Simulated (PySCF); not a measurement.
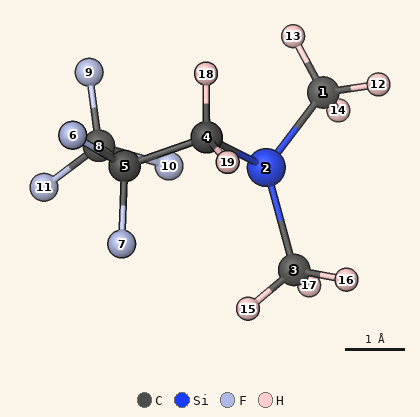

Figure 1. The input geometry (ball-and-stick view, seen at a tilt; atoms are numbered from 1 in the order of the input). Bond lengths as drawn: C–C 1.51 to 1.55 Å, C–F 1.28 to 1.49 Å, C–H 1.10 Å and C–Si 1.83 to 1.88 Å.

## Run report: C₅H₈F₅Si (charge +1), NMR shielding calculation

The run: NMR shielding calculation of C₅H₈F₅Si, charge +1. Method and program: GIAO PBE0/pcSseg-1 NMR shielding, non-relativistic, IEF-PCM dimethylsulfoxide (PySCF 2.14.0).

The geometry comes from this level: PBE0-D3(BJ)/def2-SVP. It belongs to a series of runs on one base structure; here: solvent dimethylsulfoxide. Figures and captions count atoms from 1; the log counts them from 0 in places.

**Input file**
```
{"job": {"kind": "nmr", "xc": "PBE0", "basis": "pcSseg-1", "solvent": "dimethylsulfoxide", "pop": false}, "charge": 1, "multiplicity": 1}
C     -1.752811    -1.652883     0.124033
Si    -0.826836    -0.089132    -0.100897
C     -1.442416     1.188004    -1.258398
C      0.312132     0.457608     1.288727
C      1.667578     0.731329     0.674468
F      2.640417     0.859170     1.571043
F      1.623043     1.836265    -0.091395
C      2.057593    -0.431251    -0.273653
F      2.308242    -1.540471     0.339717
F      0.787711    -0.695473    -1.014196
F      2.919276    -0.156516    -1.180578
H     -2.657132    -1.441994     0.722042
H     -1.165337    -2.415002     0.656690
H     -2.087717    -2.059356    -0.842847
H     -0.682455     1.957642    -1.455793
H     -2.317735     1.682216    -0.801164
H     -1.774080     0.740910    -2.208098
H      0.410024    -0.335535     2.046700
H     -0.029120     1.373525     1.796138
```

The first line tells a small driver script what to run in PySCF; the rest is the geometry in Å.

Run on 1 CPU thread, shared host.

Launch command:
```bash
OMP_NUM_THREADS=1 python <driver script> task.json out
```

**Output**
```
coarse grid: 17448 points
cycle   1  E = -982.6718518028  dE =  1.910e+00  |g| = 1.149e+00  |ddm| = 3.847e+00
cycle   2  E = -982.4239149094  dE =  2.479e-01  |g| = 1.744e+00  |ddm| = 1.599e+00
cycle   3  E = -982.9098274747  dE = -4.859e-01  |g| = 1.283e-01  |ddm| = 9.335e-01
cycle   4  E = -982.9124393571  dE = -2.612e-03  |g| = 4.997e-02  |ddm| = 1.188e-01
cycle   5  E = -982.9129366826  dE = -4.973e-04  |g| = 8.136e-03  |ddm| = 3.666e-02
cycle   6  E = -982.9129469343  dE = -1.025e-05  |g| = 3.460e-03  |ddm| = 7.663e-03
cycle   7  E = -982.9129486007  dE = -1.666e-06  |g| = 8.526e-04  |ddm| = 2.399e-03
final grid: 168968 points
cycle   8  E = -983.0079483569  dE = -6.183e-05  |g| = 9.372e-03  |ddm| = 2.653e-02
cycle   9  E = -983.0079384047  dE =  9.952e-06  |g| = 1.242e-02  |ddm| = 1.381e-02
cycle  10  E = -983.0079674106  dE = -2.901e-05  |g| = 1.367e-03  |ddm| = 7.316e-03
cycle  11  E = -983.0079677121  dE = -3.015e-07  |g| = 3.098e-04  |ddm| = 9.263e-04
cycle  12  E = -983.0079677269  dE = -1.483e-08  |g| = 9.304e-05  |ddm| = 2.125e-04
cycle  13  E = -983.0079677279  dE = -1.028e-09  |g| = 3.236e-05  |ddm| = 6.322e-05
cycle  14  E = -983.0079677281  dE = -1.496e-10  |g| = 6.298e-06  |ddm| = 2.140e-05
```

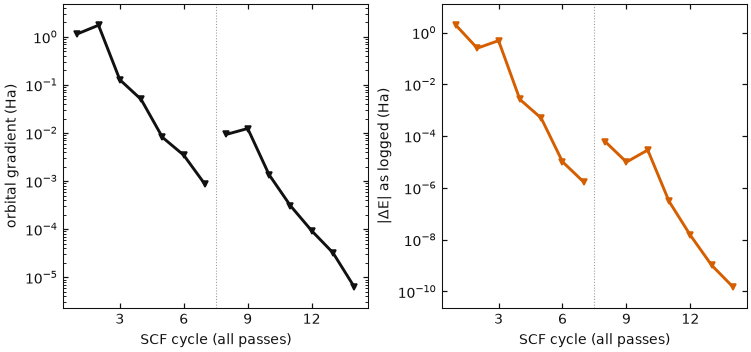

Figure 2. Convergence of the self-consistent field: orbital gradient and size of the energy change against the SCF cycle. The dotted line marks the change from a coarse to the final integration grid. The first 7 cycles use a coarse grid, the final grid takes over at cycle 8, and the field converges after 14 cycles in all.

```
converged SCF energy = -983.0079677281

GIAO shielding tensors (ppm)
atom      isotropic    diamagn.    paramagn.     s11        s22        s33       span
  0 C      182.001     257.360     -75.359    168.987    181.869    195.146     26.159
  1 Si     174.448     882.841    -708.393     45.301    205.656    272.387    227.086
  2 C      182.444     257.882     -75.438    168.402    185.071    193.860     25.459
  3 C      159.520     261.382    -101.862    139.491    156.631    182.438     42.947
  4 C       65.825     249.988    -184.163     46.021     71.916     79.539     33.518
  5 F      303.961     467.587    -163.626    202.231    331.680    377.973    175.741
  6 F      299.982     475.502    -175.520    216.704    332.778    350.465    133.760
  7 C       43.670     247.384    -203.714     31.272     40.088     59.651     28.378
  8 F      243.217     470.683    -227.466    148.337    286.291    295.023    146.686
  9 F      224.046     484.854    -260.808    123.699    190.834    357.606    233.907
 10 F      254.521     467.247    -212.726    164.546    288.167    310.848    146.302
 11 H       29.869      27.975       1.894     25.542     26.391     37.673     12.131
 12 H       29.757      30.545      -0.788     24.567     28.305     36.399     11.832
 13 H       29.610      28.838       0.772     25.149     26.923     36.759     11.610
 14 H       29.718      31.230      -1.512     24.012     29.447     35.695     11.682
 15 H       29.936      28.385       1.551     25.800     26.159     37.847     12.047
 16 H       29.648      29.094       0.555     25.218     26.781     36.946     11.729
 17 H       28.412      31.522      -3.110     24.710     26.631     33.895      9.185
 18 H       28.343      30.294      -1.950     24.948     25.795     34.287      9.339
```

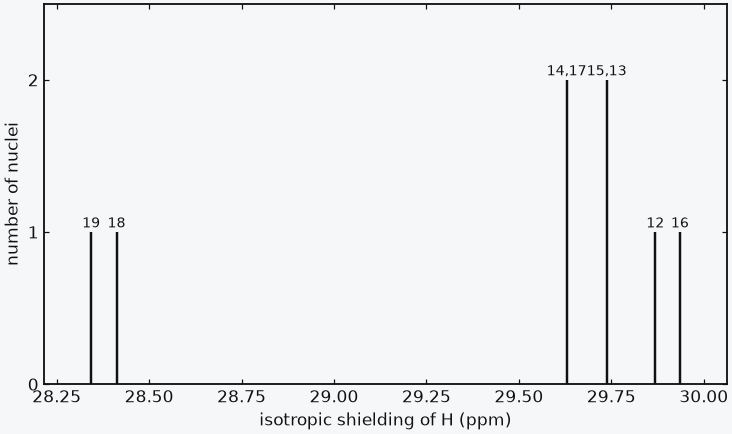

Figure 3. Isotropic shieldings of the hydrogen nuclei in this fixed geometry, labelled by atom number; shielding grows to the right, so chemical shift grows to the left. The least shielded is H19 (28.3 ppm), the most shielded H16 (29.9 ppm).

**Summary**

```tsv
quantity	value
outcome	converged
total energy	−983.007968 hartree
HOMO	−10.19 eV
LUMO	−1.47 eV
isotropic shielding, C	43.7 to 182.4 ppm
isotropic shielding, Si	174.4 ppm
isotropic shielding, F	224.0 to 304.0 ppm
isotropic shielding, H	28.3 to 29.9 ppm
wall time	2.2 min
peak memory	1.2 GiB
```
